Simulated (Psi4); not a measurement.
**Geometry relaxation, with input and output: SiNH4S (part 1 of 3)**

- system: SiNH4S, multiplicity 2
- method: MP2/6-31G*, UHF (Psi4 1.11)

The run did not end well. The geometry comes from this level: PBE0-D4/def2-TZVP (4 decimals).

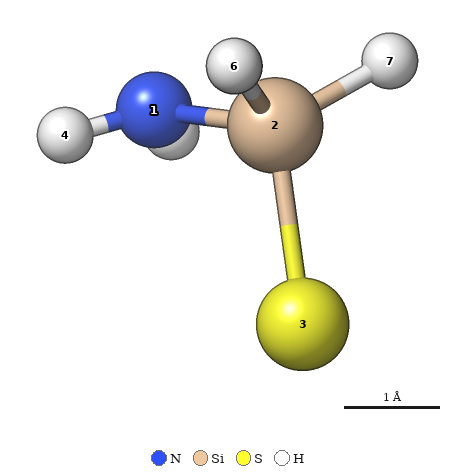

The starting structure (ball-and-stick view, seen at a tilt; atoms are numbered from 1 in the order of the input).

## The input (h4nssi_ase.py)
```python
import numpy as np
from ase.calculators.psi4 import Psi4
from ase.io import read
from ase.optimize import FIRE

mol = read('h4nssi.sdf')
calc = Psi4(atoms=mol, method='mp2', basis='6-31G*', memory='1600MB', num_threads=1, charge=0, multiplicity=2, label='psi4-calc', reference='uhf')
calc.psi4.set_options({'freeze_core': True})
mol.calc = calc

opt = FIRE(mol)
done = opt.run(fmax=0.02, steps=40)
print('converged:', done)
for s, p in zip(mol.symbols, mol.positions):
    print(f'{s:2s} {p[0]:12.6f} {p[1]:12.6f} {p[2]:12.6f}')
```

## File h4nssi.sdf
```

     RDKit          3D

  7  6  0  0  0  0  0  0  0  0999 V2000
   -0.7453    0.0247   -0.7696 N   0  0  0  0  0  0  0  0  0  0  0  0
    0.6517   -0.0080    0.2395 Si  0  0  0  0  0  4  0  0  0  0  0  0
   -0.1042   -0.1843    2.2150 S   0  0  0  0  0  1  0  0  0  0  0  0
   -1.3424    0.8376   -0.7534 H   0  0  0  0  0  0  0  0  0  0  0  0
   -1.2897   -0.8173   -0.8802 H   0  0  0  0  0  0  0  0  0  0  0  0
    1.4065    1.2535    0.0448 H   0  0  0  0  0  0  0  0  0  0  0  0
    1.4846   -1.1742   -0.1418 H   0  0  0  0  0  0  0  0  0  0  0  0
  2  1  1  0
  3  2  1  0
  4  1  1  0
  5  1  1  0
  6  2  1  0
  7  2  1  0
M  RAD  1   3   2
M  END
$$$$
```

Run as:
```bash
python h4nssi_ase.py
```

## Output
```
gradient() will perform analytic gradient computation.
    For method 'MP2', SCF Algorithm Type (re)set to DISK_DF.

   => Loading Basis Set <=

    Name: 6-31G*
    Role: ORBITAL
    Keyword: BASIS

         ---------------------------------------------------------
                                   SCF
                              UHF Reference
                        1 Threads,   1525 MiB Core
         ---------------------------------------------------------

  ==> Geometry <==

    Molecular point group: c1
    Full point group: C1

    Geometry (in Angstrom), charge = 0, multiplicity = 2:

       Center              X                  Y                   Z               Mass
    ------------   -----------------  -----------------  -----------------  -----------------
         N           -0.895485664135     0.105326691849    -1.742997244682    14.003074004430
         SI           0.420310328135     0.061665595100    -0.625709140188    27.976926534650
         S            0.041570090387    -0.112649578047     1.481225618642    31.972071174400
         H           -1.491116337248     0.925477782749    -1.776768141742     1.007825032230
         H           -1.438126058574    -0.736183522716    -1.904158500597     1.007825032230
         H            1.152705443499     1.342244125283    -0.765852012273     1.007825032230
         H            1.232274785551    -1.133126925187    -0.956056834208     1.007825032230

  Running in c1 symmetry.

  Rotational constants: A =      0.68926  B =      0.11985  C =      0.10800 [cm^-1]
  Rotational constants: A =  20663.62475  B =   3593.12579  C =   3237.76402 [MHz]
  Nuclear repulsion =  140.764112338478611

  Charge       = 0
  Multiplicity = 2
  Electrons    = 41
  Nalpha       = 21
  Nbeta        = 20

  ==> Algorithm <==

  SCF Algorithm Type is DISK_DF.
  DIIS enabled.
  MOM disabled.
  Fractional occupation disabled.
  Guess Type is SAD.
  Energy threshold   = 1.00e-10
  Density threshold  = 1.00e-10
  Integral threshold = 1.00e-12

  ==> Primary Basis <==

  Basis Set: 6-31G*
    Blend: 6-31G*
    Number of shells: 30
    Number of basis functions: 61
    Number of Cartesian functions: 61
    Spherical Harmonics?: false
    Max angular momentum: 2

   => Loading Basis Set <=

    Name: (6-31G* AUX)
    Role: JKFIT
    Keyword: DF_BASIS_SCF

  ==> Integral Setup <==

  ==> DiskDFJK: Density-Fitted J/K Matrices <==

    J tasked:                  Yes
    K tasked:                  Yes
    wK tasked:                  No
    Integrals threads:           1
    Memory [MiB]:             1144
    Algorithm:                Core
    Integral Cache:           SAVE
    Schwarz Cutoff:          1E-12
    Fitting Condition:       1E-10

   => Auxiliary Basis Set <=

  Basis Set: (6-31G* AUX)
    Blend: CC-PVDZ-JKFIT
    Number of shells: 132
    Number of basis functions: 441
    Number of Cartesian functions: 441
    Spherical Harmonics?: false
    Max angular momentum: 3

  Minimum eigenvalue in the overlap matrix is 8.8389122702E-03.
  Reciprocal condition number of the overlap matrix is 1.4835800756E-03.
    Using symmetric orthogonalization.

  ==> Pre-Iterations <==

  SCF Guess: Superposition of Atomic Densities via on-the-fly atomic UHF (no occupation information).

   -------------------------
    Irrep   Nso     Nmo
   -------------------------
     A         61      61
   -------------------------
    Total      61      61
   -------------------------

  ==> Iterations <==

                           Total Energy        Delta E     RMS |[F,P]|

   @DF-UHF iter SAD:  -742.42368565582649   -7.42424e+02   0.00000e+00
   @DF-UHF iter   1:  -743.11807351593973   -6.94388e-01   6.71957e-03 ADIIS/DIIS
   @DF-UHF iter   2:  -743.20656309972071   -8.84896e-02   3.61163e-03 ADIIS/DIIS
   @DF-UHF iter   3:  -743.23030141989705   -2.37383e-02   7.32053e-04 ADIIS/DIIS
   @DF-UHF iter   4:  -743.23355469019930   -3.25327e-03   2.19682e-04 ADIIS/DIIS
   @DF-UHF iter   5:  -743.23382322170005   -2.68532e-04   8.00965e-05 DIIS
   @DF-UHF iter   6:  -743.23387501659613   -5.17949e-05   3.63449e-05 DIIS
   @DF-UHF iter   7:  -743.23388649781714   -1.14812e-05   1.53475e-05 DIIS
   @DF-UHF iter   8:  -743.23388867365668   -2.17584e-06   4.99964e-06 DIIS
   @DF-UHF iter   9:  -743.23388887008082   -1.96424e-07   1.76063e-06 DIIS
   @DF-UHF iter  10:  -743.23388889747605   -2.73952e-08   4.41638e-07 DIIS
   @DF-UHF iter  11:  -743.23388889907130   -1.59525e-09   1.27602e-07 DIIS
   @DF-UHF iter  12:  -743.23388889918101   -1.09708e-10   6.86258e-08 DIIS
   @DF-UHF iter  13:  -743.23388889922933   -4.83169e-11   3.70032e-08 DIIS
   @DF-UHF iter  14:  -743.23388889925263   -2.33058e-11   2.32538e-08 DIIS
   @DF-UHF iter  15:  -743.23388889926161   -8.98126e-12   2.11128e-08 DIIS
   @DF-UHF iter  16:  -743.23388889927253   -1.09139e-11   2.04520e-08 DIIS
   @DF-UHF iter  17:  -743.23388889929856   -2.60343e-11   1.95829e-08 DIIS
   @DF-UHF iter  18:  -743.23388889937735   -7.87850e-11   1.69448e-08 DIIS
   @DF-UHF iter  19:  -743.23388889951877   -1.41426e-10   1.09489e-08 DIIS
   @DF-UHF iter  20:  -743.23388889956607   -4.72937e-11   7.13942e-09 DIIS
   @DF-UHF iter  21:  -743.23388889957721   -1.11413e-11   3.94265e-09 DIIS
   @DF-UHF iter  22:  -743.23388889957971   -2.50111e-12   1.82658e-09 DIIS
   @DF-UHF iter  23:  -743.23388889957994   -2.27374e-13   6.28288e-10 DIIS
   @DF-UHF iter  24:  -743.23388889957926    6.82121e-13   2.51880e-10 DIIS
   @DF-UHF iter  25:  -743.23388889957982   -5.68434e-13   1.30992e-10 DIIS
   @DF-UHF iter  26:  -743.23388889957937    4.54747e-13   6.62772e-11 DIIS
  Energy and wave function converged.

  ==> Post-Iterations <==

   @Spin Contamination Metric:   7.312731332E-03
   @S^2 Expected:                7.500000000E-01
   @S^2 Observed:                7.573127313E-01
   @S   Expected:                5.000000000E-01
   @S   Observed:                5.000000000E-01

    Orbital Energies [Eh]
    ---------------------

    Alpha Occupied:

       1A    -91.947142     2A    -68.804770     3A    -15.557579
       4A     -8.960552     5A     -6.656993     6A     -6.638886
       7A     -6.636798     8A     -6.158496     9A     -4.264972
      10A     -4.264800    11A     -4.264664    12A     -1.145379
      13A     -0.965480    14A     -0.713501    15A     -0.668267
      16A     -0.558188    17A     -0.518706    18A     -0.485546
      19A     -0.436067    20A     -0.411105    21A     -0.384364

    Alpha Virtual:

      22A      0.151234    23A      0.172992    24A      0.214605
      25A      0.248676    26A      0.272166    27A      0.276411
      28A      0.325798    29A      0.397731    30A      0.398509
      31A      0.501290    32A      0.524577    33A      0.532226
      34A      0.581292    35A      0.675267    36A      0.700979
      37A      0.785504    38A      0.875351    39A      0.882093
      40A      0.913826    41A      1.000739    42A      1.002640
      43A      1.051465    44A      1.097062    45A      1.100688
      46A      1.137955    47A      1.188770    48A      1.222384
      49A      1.240425    50A      1.369479    51A      1.388467
      52A      1.433406    53A      1.504095    54A      2.017478
      55A      2.112818    56A      2.450657    57A      2.672225
      58A      2.741805    59A      3.256902    60A      4.103308
      61A      4.299119

    Beta Occupied:

       1A    -91.938292     2A    -68.805148     3A    -15.557855
       4A     -8.951123     5A     -6.633750     6A     -6.631633
       7A     -6.618345     8A     -6.159052     9A     -4.265903
      10A     -4.265371    11A     -4.265002    12A     -1.145978
      13A     -0.876648    14A     -0.701629    15A     -0.668158
      16A     -0.553786    17A     -0.495861    18A     -0.475757
      19A     -0.402212    20A     -0.362003

    Beta Virtual:

      21A      0.005861    22A      0.151958    23A      0.178433
      24A      0.233123    25A      0.252286    26A      0.276902
      27A      0.277693    28A      0.328730    29A      0.398858
      30A      0.404108    31A      0.505545    32A      0.530139
      33A      0.589234    34A      0.616106    35A      0.690495
      36A      0.718398    37A      0.785957    38A      0.883334
      39A      0.884598    40A      0.915295    41A      1.051229
      42A      1.084586    43A      1.087690    44A      1.103703
      45A      1.143850    46A      1.161686    47A      1.191515
      48A      1.223212    49A      1.241407    50A      1.373636
      51A      1.390061    52A      1.437757    53A      1.515571
      54A      2.016980    55A      2.112461    56A      2.450191
      57A      2.671898    58A      2.741707    59A      3.256781
      60A      4.103044    61A      4.317445

    Final Occupation by Irrep:
              A
    DOCC [    20 ]
    SOCC [     1 ]
    NA   [    21 ]
    NB   [    20 ]

  @DF-UHF Final Energy:  -743.23388889957937

   => Energetics <=

    Nuclear Repulsion Energy =            140.7641123384786113
    One-Electron Energy =               -1307.7802404954600206
    Two-Electron Energy =                 423.7822392574020682
    Total Energy =                       -743.2338888995793695

  UHF NO Occupations:
  HONO-2 :   19  A 1.9997484
  HONO-1 :   20  A 1.9969699
  HONO-0 :   21  A 1.0000000
  LUNO+0 :   22  A 0.0030301
  LUNO+1 :   23  A 0.0002516
  LUNO+2 :   24  A 0.0001850
  LUNO+3 :   25  A 0.0001653

Computation Completed

Properties will be evaluated at   0.000000,   0.000000,   0.000000 [a0]

Properties computed using the SCF density matrix

 Multipole Moments:

 ------------------------------------------------------------------------------------
     Multipole            Electronic (a.u.)      Nuclear  (a.u.)        Total (a.u.)
 ------------------------------------------------------------------------------------

 L = 1.  Multiply by 2.5417464519 to convert [e a0] to [Debye]
 Dipole X            :          0.0315410           -0.4973679           -0.4658270
 Dipole Y            :         -0.3381306            0.3715643            0.0334337
 Dipole Z            :          4.4079758           -5.0344841           -0.6265083
 Magnitude           :                                                    0.7814251

 ------------------------------------------------------------------------------------

	total time  =          1 seconds =       0.02 minutes
  Constructing Basis Sets for DFOCC...

   => Loading Basis Set <=

    Name: (6-31G* AUX)
    Role: JKFIT
    Keyword: DF_BASIS_SCF

   => Loading Basis Set <=

    Name: (6-31G* AUX)
    Role: RIFIT
    Keyword: DF_BASIS_CC

  Module DFOCC Options:
  ----------------------------------------------------------------------------
  ACTIVE                        => (empty)
  BASIS_RELATIVISTIC            => (empty)
  BENCH                         => (empty)
  CC_DIIS_MAX_VECS              => (empty)
  CC_DIIS_MIN_VECS              => (empty)
  CC_LAMBDA                     => (empty)
  CC_MAXITER                    => (empty)
  CC_TYPE                       => (empty)
  CHOLESKY                      => (empty)
  CHOLESKY_TOLERANCE            => (empty)
  CI_TYPE                       => (empty)
  COMPUT_S2                     => (empty)
  CUBEPROP_BASIS_FUNCTIONS      => (empty)
  CUBEPROP_FILEPATH             => (empty)
  CUBEPROP_ISOCONTOUR_THRESHOLD => (empty)
  CUBEPROP_ORBITALS             => (empty)
  CUBEPROP_TASKS                => (empty)
  CUBIC_BASIS_TOLERANCE         => (empty)
  CUBIC_BLOCK_MAX_POINTS        => (empty)
  CUBIC_GRID_OVERAGE            => (empty)
  CUBIC_GRID_SPACING            => (empty)
  CUTOFF                        => (empty)
  DDX                           => (empty)
  DEBUG                         => (empty)
  DERTYPE                       => FIRST           !
  DF_BASIS_CC                   => (empty)
  DIE_IF_NOT_CONVERGED          => (empty)
  DKH_ORDER                     => (empty)
  DOCC                          => (empty)
  DO_DIIS                       => (empty)
  DO_LEVEL_SHIFT                => (empty)
  DO_SCS                        => FALSE           !
  DO_SOS                        => FALSE           !
  E3_SCALE                      => (empty)
  EKT_IP                        => (empty)
  EXTERNAL_POTENTIAL_SYMMETRY   => (empty)
  E_CONVERGENCE                 => 1e-08           !
  FREEZE_CORE                   => 1               !
  FREEZE_CORE_POLICY            => (empty)
  FROZEN_DOCC                   => (empty)
  FROZEN_UOCC                   => (empty)
  HESS_TYPE                     => (empty)
  INTEGRAL_CUTOFF               => (empty)
  INTEGRAL_PACKAGE              => (empty)
  LEVEL_SHIFT                   => (empty)
  LINEQ_SOLVER                  => (empty)
  LITERAL_CFOUR                 => (empty)
  LS_THC_BASIS_TOLERANCE        => (empty)
  LS_THC_DF                     => (empty)
  LS_THC_PRUNING_SCHEME         => (empty)
  LS_THC_RADIAL_POINTS          => (empty)
  LS_THC_SPHERICAL_POINTS       => (empty)
  LS_THC_S_EPSILON              => (empty)
  LS_THC_WEIGHTS_TOLERANCE      => (empty)
  MAT_NUM_COLUMN_PRINT          => (empty)
  MAX_MOGRAD_CONVERGENCE        => (empty)
  MAX_RADIAL_MOMENT             => (empty)
  MBIS_D_CONVERGENCE            => (empty)
  MBIS_MAXITER                  => (empty)
  MBIS_PRUNING_SCHEME           => (empty)
  MBIS_RADIAL_POINTS            => (empty)
  MBIS_SPHERICAL_POINTS         => (empty)
  MOLDEN_WITH_VIRTUAL           => (empty)
  MOLDEN_WRITE                  => (empty)
  MO_DIIS_NUM_VECS              => (empty)
  MO_MAXITER                    => (empty)
  MO_STEP_MAX                   => (empty)
  MP2_AMP_TYPE                  => (empty)
  MP2_OS_SCALE                  => (empty)
  MP2_SOS_SCALE                 => (empty)
  MP2_SOS_SCALE2                => (empty)
  MP2_SS_SCALE                  => (empty)
  MP2_TYPE                      => (empty)
  MP_TYPE                       => (empty)
  NAT_ORBS                      => FALSE           !
  NUM_FROZEN_DOCC               => (empty)
  NUM_FROZEN_UOCC               => (empty)
  NUM_GPUS                      => (empty)
  OCC_ORBS_PRINT                => (empty)
  OEPROP                        => (empty)
  OO_SCALE                      => (empty)
  OPT_METHOD                    => (empty)
  ORBITAL_OPTIMIZER_PACKAGE     => (empty)
  ORB_OPT                       => FALSE           !
  ORB_RESP_SOLVER               => (empty)
  ORTH_TYPE                     => (empty)
  PARENT_SYMMETRY               => (empty)
  PCG_BETA_TYPE                 => (empty)
```

Cost: the Psi4 run behind this (7 atoms in its input) lasted 1.8 min of wall time on one thread of Intel Xeon Platinum 8488C (Sapphire Rapids). The host was shared with other jobs.
